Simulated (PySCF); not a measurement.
C₅H₁₁GeN

Input

```
{"job": {"kind": "uv", "xc": "B3LYP", "basis": "def2-SVPD", "nstates": 8, "ntriplets": 3}, "charge": 0, "multiplicity": 1}
C     -2.425813     0.847995    -0.063482
C     -1.220592     0.273618     0.672510
C      0.090823     0.870333     0.229741
C      0.986989    -0.073076    -0.030285
Ge     2.818721     0.150818    -0.601265
C      0.365700    -1.422778     0.233183
N     -1.056680    -1.170146     0.457793
H     -2.323867     0.692079    -1.136780
H     -3.337757     0.363306     0.277001
H     -2.507996     1.915868     0.124708
H     -1.349271     0.444830     1.753750
H      0.235760     1.934292     0.156406
H      3.762499    -0.506001     0.352792
H      3.042061    -0.480651    -1.938954
H      3.163842     1.598438    -0.700453
H      0.802976    -1.855946     1.143724
H      0.536557    -2.129135    -0.584241
H     -1.592710    -1.447524    -0.357804
```

Launched as:

```sh
OMP_NUM_THREADS=1 python probes_run.py task.json out
```

Geometry: GFN2-xTB.

These are results of PySCF, B3LYP/def2-SVPD, SCF density, gas phase, not measurements.

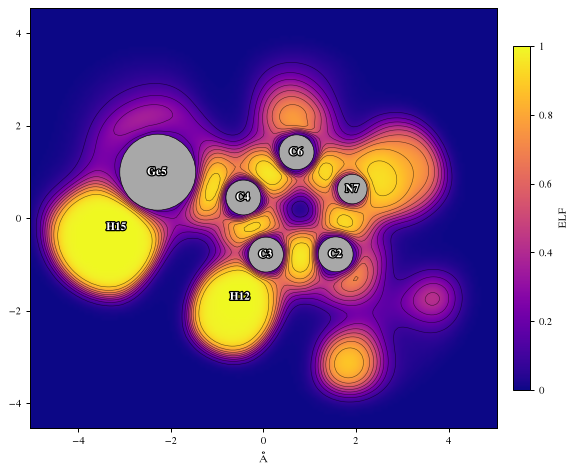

Figure 1. Electron localisation function on the plane of atoms C2, C3 and C4. Grey discs cover the atomic cores.

What do the fields say about this system?

The plane passes through C, Ge, N and H nuclei.
C–C (1.33 Å): the ELF peaks at about 0.90 between the atoms (a short, multiple covalent bond).
C–N (1.46 Å): the ELF peaks at about 0.95 between the atoms; a covalent bond.
C–Ge (1.93 Å): the ELF peaks at about 0.95 in the valence shell of C, 0.7 Å from its nucleus, and is about 0.70 at the midpoint.
C–C (1.51 Å): the ELF peaks at about 0.95 between the atoms: a covalent bond.
C–H (1.08 Å): the ELF climbs to about 1 towards the hydrogen, as it does in any bond to H; an ordinary covalent bond to hydrogen.
The ELF also peaks beside N7, away from the bonds: lone-pair regions.

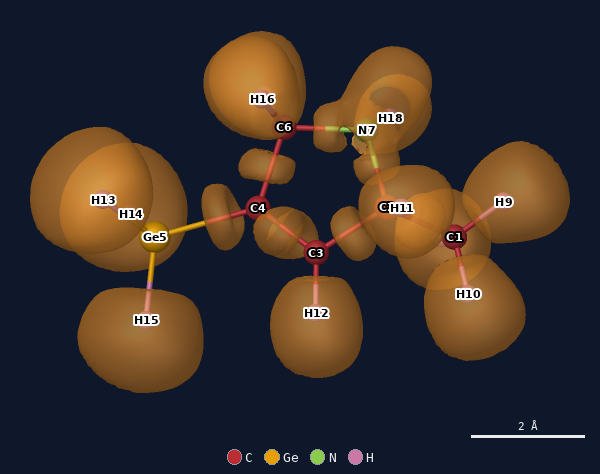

Figure 2. Isosurface of the ELF at 0.75 (orange), seen across its widest extent. Core shells and regions of very low density are left out.

Where are the electrons localised?

At this value the surface marks out four regions between bonded C–C atoms (shared pairs), ten regions around hydrogen nuclei, one lobe of the valence shell of C pointing towards Ge (polar bonds) and one joined region spread over several atoms (H, N), in which their bonds and any lone pairs are merged.

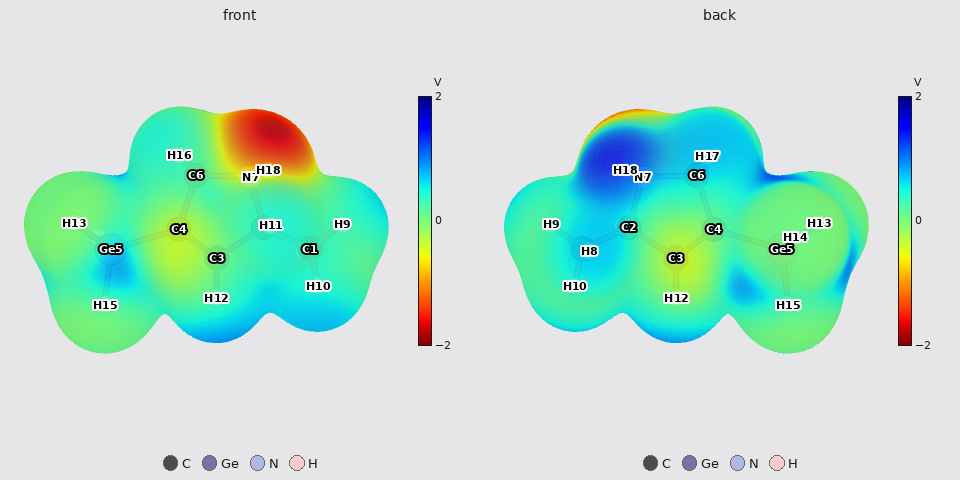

Figure 3. The molecular electrostatic potential painted on the density surface at 0.002 e/bohr³, seen from the front and from behind; the colour scale runs from red (negative) to blue (positive).

Where is the surface potential most negative and most positive?

The most negative region (about −1.6 V) lies over N7, the most positive (about +1.3 V) over H18. N7 is a likely acceptor of a hydrogen bond.

How polar is the molecule by this calculation?

Its dipole moment is 1.07 D.

Run time: the TDDFT B3LYP/def2-SVPD run behind this (18 atoms in its input) needed 2.1 min on one thread of Arm Neoverse N1, with a peak memory of 0.98 GiB. The host was shared with other jobs.
